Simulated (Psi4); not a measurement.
# Run report: SiHF, geometry relaxation (part 1 of 4)

The run: geometry relaxation of SiHF, SMILES F[SiH]. Method and program: r2SCAN-3c/def2-mTZVPP, RKS (Psi4 1.11).

The atoms were displaced at random from an optimised geometry.

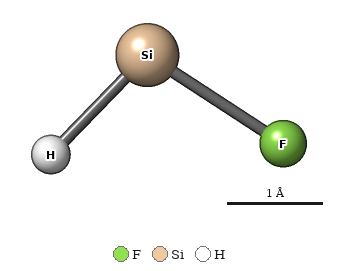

The starting structure (ball-and-stick view, seen on its broad side). Bond lengths as drawn: F–Si 1.71 Å and H–Si 1.46 Å.

Summary:

| quantity | value |
| --- | --- |
| outcome | converged |
| total energy | −389.902601 hartree |
| dispersion energy | −0.000260 hartree |
| basis functions | 56 |
| HOMO | −6.06 eV |
| LUMO | −3.41 eV |
| dipole moment | 1.00 D |
| hardware | 1 thread of AMD EPYC (Zen 5), 96 GiB of memory available, shared host |
| wall time | 14 s |
| peak memory | 0.48 GiB |

The input (job.dat):
```
memory 1600 MB

molecule m {
  F     -1.140313     0.029529    -0.546452
  Si     0.274854     0.558345     0.252781
  H      1.027632    -0.687812     0.342049
  units angstrom
}

set globals {
  geom_maxiter 60
}

energy_value = optimize('r2scan-3c')
```

Launched with:
```bash
psi4 -n 1 job.dat job.out
```

What the program printed:
```
Psi4 1.11 release

gradient() will perform analytic gradient computation.

   => Loading Basis Set <=

    Name: DEF2-MTZVPP
    Role: ORBITAL
    Keyword: BASIS

   => R2SCAN3C: Empirical Dispersion <=

        a1 =       0.420000
        a2 =       5.650000
       alp =      16.000000
        s6 =       1.000000
        s8 =       0.000000
        s9 =       2.000000
        ga =       2.000000
        gc =       1.000000
        wf =       6.000000

         ---------------------------------------------------------
                                   SCF
                              RKS Reference
                        1 Threads,   1525 MiB Core
         ---------------------------------------------------------

  ==> Geometry <==

    Molecular point group: cs
    Full point group: Cs

    Geometry (in Angstrom), charge = 0, multiplicity = 1:

       Center              X                  Y                   Z               Mass
    ------------   -----------------  -----------------  -----------------  -----------------
         F           -0.994770697855    -0.298958482767     0.000000000000    18.998403162730
         SI           0.627112104583     0.240127376062     0.000000000000    27.976926534650
         H            1.343869669947    -1.030230586974     0.000000000000     1.007825032230

  Running in cs symmetry.

  Rotational constants: A =      8.58602  B =      0.49523  C =      0.46822 [cm^-1]
  Rotational constants: A = 257402.31000  B =  14846.48970  C =  14036.86903 [MHz]
  Nuclear repulsion =   46.034708695298221

  Charge       = 0
  Multiplicity = 1
  Electrons    = 24
  Nalpha       = 12
  Nbeta        = 12

  ==> Algorithm <==

  SCF Algorithm Type is DF.
  DIIS enabled.
  MOM disabled.
  Fractional occupation disabled.
  Guess Type is SAD.
  Energy threshold   = 1.00e-08
  Density threshold  = 1.00e-08
  Integral threshold = 1.00e-12

  ==> Primary Basis <==

  Basis Set: DEF2-MTZVPP
    Blend: DEF2-MTZVPP
    Number of shells: 24
    Number of basis functions: 56
    Number of Cartesian functions: 60
    Spherical Harmonics?: true
    Max angular momentum: 2

  ==> DFT Potential <==

   => LibXC <=

    Version 7.1.2

   => Composite Functional: R2SCAN3C <=

    Deriv               =              1
    GGA                 =           TRUE
    Meta                =           TRUE

    Exchange Hybrid     =          FALSE
    MP2 Hybrid          =          FALSE

   => Exchange Functionals <=

    1.0000   XC_MGGA_X_R2SCAN

   => Correlation Functionals <=

    1.0000   XC_MGGA_C_R2SCAN

   => LibXC Density Thresholds  <==

    XC_MGGA_C_R2SCAN:  1.00E-15
    XC_MGGA_X_R2SCAN:  1.00E-11

   => Molecular Quadrature <=

    Radial Scheme          =       TREUTLER
    Pruning Scheme         =           NONE
    Nuclear Scheme         =       TREUTLER

    Blocking Scheme        =         OCTREE
    BS radius alpha        =              1
    Pruning alpha          =              1
    Radial Points          =             75
    Spherical Points       =            302
    Total Points           =          65491
    Total Blocks           =            550
    Max Points             =            256
    Max Functions          =             56
    Weights Tolerance      =       1.00E-15

   => Loading Basis Set <=

    Name: (DEF2-MTZVPP AUX)
    Role: JKFIT
    Keyword: DF_BASIS_SCF

  ==> Integral Setup <==

  DFHelper Memory: AOs need 0.006 GiB; user supplied 0.881 GiB.
  SCF_SUBTYPE=INCORE selected. In-core MEM_DF algorithm will be used.
  Using in-core AOs.

  ==> MemDFJK: Density-Fitted J/K Matrices <==

    J tasked:                   Yes
    K tasked:                    No
    wK tasked:                   No
    Memory [MiB]:               902
    Algorithm:                 Core
    Schwarz Cutoff:           1E-12
    Mask sparsity (%):       0.1913
    Fitting Condition:        1E-10

   => Auxiliary Basis Set <=

  Basis Set: (DEF2-MTZVPP AUX)
    Blend: DEF2-UNIVERSAL-JKFIT
    Number of shells: 69
    Number of basis functions: 223
    Number of Cartesian functions: 268
    Spherical Harmonics?: true
    Max angular momentum: 4

  Cached 100.0% of DFT collocation blocks in 0.236 [GiB].

  Minimum eigenvalue in the overlap matrix is 4.9568437649E-03.
  Reciprocal condition number of the overlap matrix is 1.2427988595E-03.
    Using symmetric orthogonalization.

  ==> Pre-Iterations <==

  SCF Guess: Superposition of Atomic Densities via on-the-fly atomic UHF (no occupation information).

   -------------------------
    Irrep   Nso     Nmo
   -------------------------
     A'        40      40
     A"        16      16
   -------------------------
    Total      56      56
   -------------------------

  ==> Iterations <==

                           Total Energy        Delta E     RMS |[F,P]|

   @DF-RKS iter SAD:  -389.42885082837199   -3.89429e+02   0.00000e+00
   @DF-RKS iter   1:  -389.83214932151941   -4.03298e-01   1.04172e-02 DIIS/ADIIS
   @DF-RKS iter   2:  -389.47404838259223    3.58101e-01   2.56964e-02 DIIS/ADIIS
   @DF-RKS iter   3:  -389.89391091633627   -4.19863e-01   1.75233e-03 DIIS/ADIIS
   @DF-RKS iter   4:  -389.89624699524336   -2.33608e-03   4.82642e-04 DIIS/ADIIS
   @DF-RKS iter   5:  -389.89639825553911   -1.51260e-04   1.08621e-04 DIIS/ADIIS
   @DF-RKS iter   6:  -389.89640640575999   -8.15022e-06   7.22105e-06 DIIS
   @DF-RKS iter   7:  -389.89640646444724   -5.86872e-08   2.04303e-06 DIIS
   @DF-RKS iter   8:  -389.89640647085184   -6.40460e-09   6.75749e-07 DIIS
   @DF-RKS iter   9:  -389.89640647134672   -4.94879e-10   7.05494e-08 DIIS
   @DF-RKS iter  10:  -389.89640647134934   -2.61480e-12   9.57106e-09 DIIS
  Energy and wave function converged.

  ==> Post-Iterations <==

   Electrons on quadrature grid:
      Ntotal   =   23.9999968646 ; deviation = -3.135e-06

    Orbital Energies [Eh]
    ---------------------

    Doubly Occupied:

       1Ap   -65.907326     2Ap   -24.476335     3Ap    -5.259041
       1App   -3.606878     4Ap    -3.601244     5Ap    -3.595085
       6Ap    -1.124856     7Ap    -0.500728     8Ap    -0.403105
       2App   -0.386346     9Ap    -0.372146    10Ap    -0.225014

    Virtual:

       3App   -0.131602    11Ap    -0.023856    12Ap     0.086843
      13Ap     0.166481    14Ap     0.202993     4App    0.206265
       5App    0.226772    15Ap     0.245970    16Ap     0.280754
       6App    0.296733    17Ap     0.368760    18Ap     0.481588
      19Ap     0.635809     7App    0.642517    20Ap     0.660303
      21Ap     0.766062     8App    0.788022    22Ap     0.835013
      23Ap     0.916669     9App    0.968575    24Ap     1.072489
      25Ap     1.142316    10App    1.224217    11App    1.274667
      26Ap     1.278405    12App    1.295730    27Ap     1.307342
      28Ap     1.319977    29Ap     1.425105    30Ap     1.665150
      13App    1.981269    31Ap     2.122417    32Ap     2.576743
      14App    3.223176    33Ap     3.231407    34Ap     3.286807
      15App    3.369362    35Ap     3.373349    16App    3.448353
      36Ap     3.468452    37Ap     3.474413    38Ap     4.033822
      39Ap     9.953464    40Ap    56.932503

    Final Occupation by Irrep:
             Ap   App
    DOCC [    10,    2 ]
    NA   [    10,    2 ]
    NB   [    10,    2 ]

  @DF-RKS Final Energy:  -389.89640647134934

   => Energetics <=

    Nuclear Repulsion Energy =             46.0347086952982210
    One-Electron Energy =                -632.7214014859260942
    Two-Electron Energy =                 228.4240405297498455
    DFT Exchange-Correlation Energy =     -31.6349749742294257
    Empirical Dispersion Energy =           0.0012207637580349
    VV10 Nonlocal Energy =                  0.0000000000000000
    Total Energy =                       -389.8964064713493372

Computation Completed

Properties will be evaluated at   0.000000,   0.000000,   0.000000 [a0]

Properties computed using the SCF density matrix

 Multipole Moments:

 ------------------------------------------------------------------------------------
     Multipole            Electronic (a.u.)      Nuclear  (a.u.)        Total (a.u.)
 ------------------------------------------------------------------------------------

 L = 1.  Multiply by 2.5417464519 to convert [e a0] to [Debye]
 Dipole X            :         -1.6219551            2.2119298            0.5899748
 Dipole Y            :          0.5748463           -0.6785509           -0.1037046
 Dipole Z            :          0.0000000            0.0000000            0.0000000
 Magnitude           :                                                    0.5990199

 ------------------------------------------------------------------------------------

	total time  =          4 seconds =       0.07 minutes

         ------------------------------------------------------------
                                   SCF GRAD
         ------------------------------------------------------------

  ==> Geometry <==

    Molecular point group: cs
    Full point group: Cs

    Geometry (in Angstrom), charge = 0, multiplicity = 1:

       Center              X                  Y                   Z               Mass
    ------------   -----------------  -----------------  -----------------  -----------------
         F           -0.994770697855    -0.298958482767     0.000000000000    18.998403162730
         SI           0.627112104583     0.240127376062     0.000000000000    27.976926534650
         H            1.343869669947    -1.030230586974     0.000000000000     1.007825032230

  Nuclear repulsion =   46.034708695298221

  ==> Basis Set <==

  Basis Set: DEF2-MTZVPP
    Blend: DEF2-MTZVPP
    Number of shells: 24
    Number of basis functions: 56
    Number of Cartesian functions: 60
    Spherical Harmonics?: true
    Max angular momentum: 2

  ==> DFJKGrad: Density-Fitted SCF Gradients <==

    Gradient:                    1
    J tasked:                  Yes
    K tasked:                   No
    wK tasked:                  No
    Integrals threads:           1
    Memory [MiB]:             1144
    Schwarz Cutoff:          1E-12
    Fitting Condition:       1E-10

   => Auxiliary Basis Set <=

  Basis Set: (DEF2-MTZVPP AUX)
    Blend: DEF2-UNIVERSAL-JKFIT
    Number of shells: 69
    Number of basis functions: 223
    Number of Cartesian functions: 268
    Spherical Harmonics?: true
    Max angular momentum: 4

   => Molecular Quadrature <=

    Radial Scheme          =       TREUTLER
    Pruning Scheme         =           NONE
    Nuclear Scheme         =       TREUTLER

    Blocking Scheme        =         OCTREE
    BS radius alpha        =              1
    Pruning alpha          =              1
    Radial Points          =             75
    Spherical Points       =            302
    Total Points           =          65491
    Total Blocks           =            550
    Max Points             =            256
    Max Functions          =             56
    Weights Tolerance      =       1.00E-15

  -Total Gradient:
     Atom            X                  Y                   Z
    ------   -----------------  -----------------  -----------------
       1       -0.038198680416    -0.005607973809     0.000000000000
       2        0.044058750251    -0.021107662268     0.000000000000
       3       -0.005765123226     0.026474464115     0.000000000000

	total time  =          0 seconds =       0.00 minutes

    			-----------------------------------------

    			 OPTKING 3.0: for geometry optimizations

    			        with contributions from

    			-----------------------------------------

	                            ===> Fragment 1 <==

	 Z (Atomic Numbers)          Masses                          Geom
	       9.000000            18.998403         -1.87984418 -0.56494966  0.00000000
	      14.000000            27.976927          1.18507013  0.45377498  0.00000000
	       1.000000             1.007825          2.53954562 -1.94685366  0.00000000

	 - Coordinate -           - BOHR/RAD -       - ANG/DEG -
	 R(1,2)           =         3.229783           1.709128
	 R(2,3)           =         2.756378           1.458613
	 B(1,2,3)         =         1.763594         101.046514

	        --- Internal Coordinate Step in ANG or DEG, aJ/ANG or AJ/DEG ---
	-------------------------------------------------------------------------------
	           Coordinate      Previous         Force          Change          New
	           ----------      --------        ------          ------        ------
	               R(1,2)       1.70913       -0.31323       -0.05613       1.65300
	               R(2,3)       1.45861        0.21398        0.06924       1.52785
	             B(1,2,3)     101.04651       -0.00168       -7.41315      93.63337
	-------------------------------------------------------------------------------

	                                 ==> Convergence Check <==

	Measures of convergence in internal coordinates in au.

	Criteria marked as inactive (o), active & met (*), and active & unmet ( ).

	----------------------------------------------------------------------------------------------~
	   Step    Total Energy     Delta E     Max Force     RMS Force      Max Disp      RMS Disp   ~
	----------------------------------------------------------------------------------------------~
	  Convergence Criteria     1.00e-06 *    3.00e-04 *             o    1.20e-03 *             o~
	----------------------------------------------------------------------------------------------~
	     1    -389.89640647   -3.90e+02      3.80e-02      2.95e-02 o    1.31e-01      1.23e-01 o  ~
	----------------------------------------------------------------------------------------------

Next Geometry in Ang
	Fragment 1 (Ang)

	    F  -0.9171671004  -0.3327075822   0.0000000000
	   Si   0.6073449041   0.3062428723   0.0000000000
	    H   1.2860332730  -1.0625969837   0.0000000000

    Structure for next step:
    Molecular point group: cs
    Full point group: Cs

    Geometry (in Angstrom), charge = 0, multiplicity = 1:

    F           -0.935153203079    -0.357214301833     0.000000000000
    SI           0.589358801448     0.281736152711     0.000000000000
    H            1.268047170375    -1.087103703332     0.000000000000

gradient() will perform analytic gradient computation.

  ==> Geometry <==

    Molecular point group: cs
    Full point group: Cs

    Geometry (in Angstrom), charge = 0, multiplicity = 1:

       Center              X                  Y                   Z               Mass
    ------------   -----------------  -----------------  -----------------  -----------------
         F           -0.935153203079    -0.357214301833     0.000000000000    18.998403162730
         SI           0.589358801448     0.281736152711     0.000000000000    27.976926534650
         H            1.268047170375    -1.087103703332     0.000000000000     1.007825032230

  Running in cs symmetry.

  Rotational constants: A =      7.49691  B =      0.53449  C =      0.49892 [cm^-1]
  Rotational constants: A = 224751.57017  B =  16023.53168  C =  14957.16907 [MHz]
  Nuclear repulsion =   47.237604831548978

  Charge       = 0
  Multiplicity = 1
  Electrons    = 24
  Nalpha       = 12
  Nbeta        = 12

  ==> Algorithm <==

  SCF Algorithm Type is DF.
  DIIS enabled.
  MOM disabled.
  Fractional occupation disabled.
  Guess Type is READ.
  Energy threshold   = 1.00e-08
  Density threshold  = 1.00e-08
  Integral threshold = 1.00e-12

   => Molecular Quadrature <=

    Radial Scheme          =       TREUTLER
    Pruning Scheme         =           NONE
    Nuclear Scheme         =       TREUTLER

    Blocking Scheme        =         OCTREE
    BS radius alpha        =              1
    Pruning alpha          =              1
    Radial Points          =             75
    Spherical Points       =            302
    Total Points           =          65526
    Total Blocks           =            553
    Max Points             =            256
    Max Functions          =             56
    Weights Tolerance      =       1.00E-15

   => Loading Basis Set <=

    Name: DEF2-MTZVPP
    Role: ORBITAL
    Keyword: BASIS

  Reading orbitals from file s0/job.m.1545336.180.npy, no projection.

  ==> MemDFJK: Density-Fitted J/K Matrices <==

    J tasked:                   Yes
    K tasked:                    No
    wK tasked:                   No
    Memory [MiB]:               901
    Algorithm:                 Core
    Schwarz Cutoff:           1E-12
    Mask sparsity (%):       0.1913
    Fitting Condition:        1E-10

   => Auxiliary Basis Set <=

  Basis Set: (DEF2-MTZVPP AUX)
    Blend: DEF2-UNIVERSAL-JKFIT
    Number of shells: 69
    Number of basis functions: 223
    Number of Cartesian functions: 268
    Spherical Harmonics?: true
    Max angular momentum: 4

  Cached 100.0% of DFT collocation blocks in 0.237 [GiB].

  Minimum eigenvalue in the overlap matrix is 4.4101331032E-03.
  Reciprocal condition number of the overlap matrix is 1.0839253185E-03.
    Using symmetric orthogonalization.

  ==> Pre-Iterations <==

  SCF Guess: Orbitals guess was supplied from a previous computation.
```
